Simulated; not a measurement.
**H3O2Si2 (SMILES O=[Si]O[SiH3]) (doublet): density, localisation and related maps**

The calculation's input:

```
crystal:
  periodic: [false, false, false]
  atoms:
    - symbol: O
      position_ang: [1.137841, -1.976826, 1.022701]
    - symbol: O
      position_ang: [0.193064, -0.474783, -1.202215]
    - symbol: Si
      position_ang: [0.045713, -1.586659, -0.005679]
    - symbol: Si
      position_ang: [1.174622, 0.656786, -1.976796]
    - symbol: H
      position_ang: [0.352812, 1.310043, -3.027132]
    - symbol: H
      position_ang: [2.335577, -0.041486, -2.590642]
    - symbol: H
      position_ang: [1.642836, 1.663461, -0.987033]
basis:
  gaussian:
    orbitals: def2-TZVPD
magnetization:
  spin_polarized: true
  initial_magnetization: 1
output: {forces: true, orbitals: {seedname: orbitals}}
hamiltonian:
  xc: {name: PBE0}
```

Command:

```sh
dft run input.yaml --threads 1 --pin off --max-ram 2610MiB --events-out events.jsonl --progress --plain --runs-dir runs
```

Geometry: B3LYP-D3(BJ)/def2-SVP.

All numbers below come from isolated molecule in a Gaussian basis; Kohn-Sham density functional theory, functional PBE0.

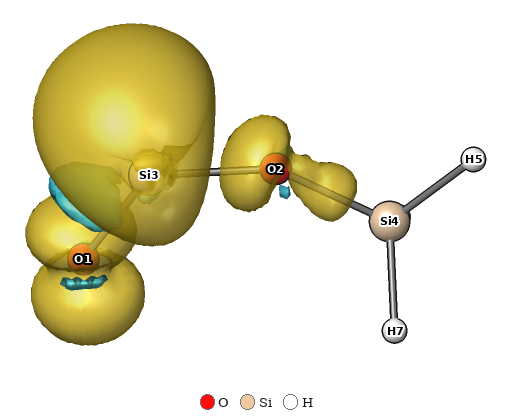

Figure 1. Isosurfaces of the spin density (α minus β) at +0.015 (yellow) and −0.015 e/Å³ (cyan), seen at a tilt.

### Describe the spin distribution.

The unpaired spin (1 electron) lies mostly on Si3 (about 0.7) and O1 (about 0.2), in electrons by Hirshfeld's partition.

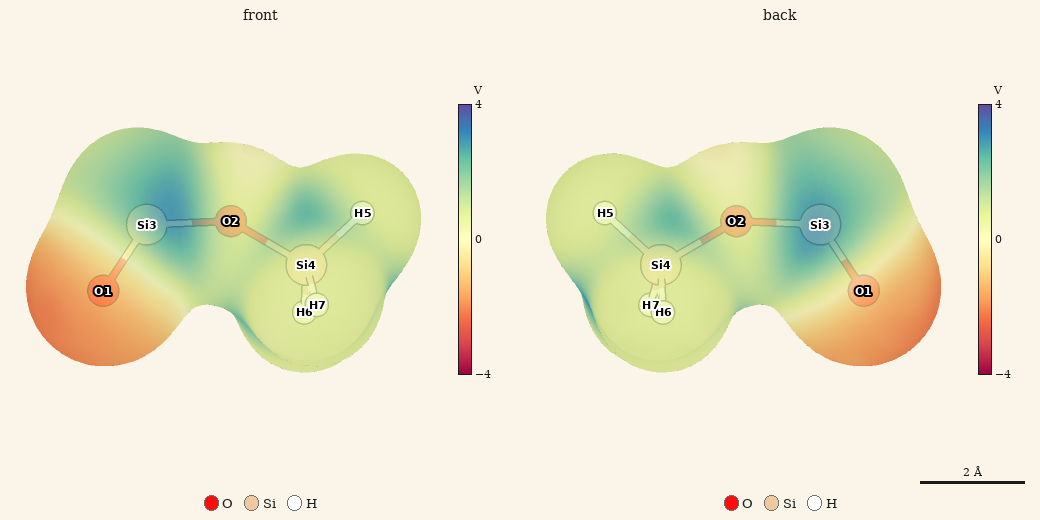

Figure 2. The molecular electrostatic potential painted on the density surface at 0.004 e/bohr³, seen from the front and from behind; the colour scale runs from red (negative) to blue (positive).

### Which sites attract a positive test charge, and which a negative one?

A positive charge is drawn to the negative regions and a negative charge to the positive ones. The most negative region (about −2.2 V, or −51 kcal/mol for a unit charge) lies over O1, the most positive (about +3.0 V, or +69 kcal/mol for a unit charge) over Si3 and Si4. O1 is a likely acceptor of a hydrogen bond.

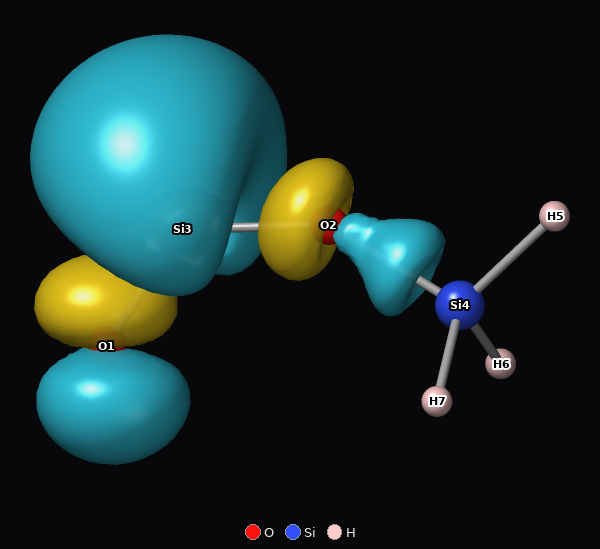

Figure 3. One frontier orbital at ±0.1 Å⁻³ᐟ² (yellow and cyan are the two phases), seen at a tilt.

### Which orbital is it: HOMO (β) or LUMO (β)?

The LUMO (β), at −4.02 eV. Its weight (Hirshfeld) is mainly on Si3 (about 65 %), O1 (about 25 %) and O2 (about 5 %).

Run time: the run behind this (7 atoms in its input) took 7.5 s on one thread of Intel Xeon 6975P-C (Granite Rapids). The host was shared, so the time is rough. The program was a development build.
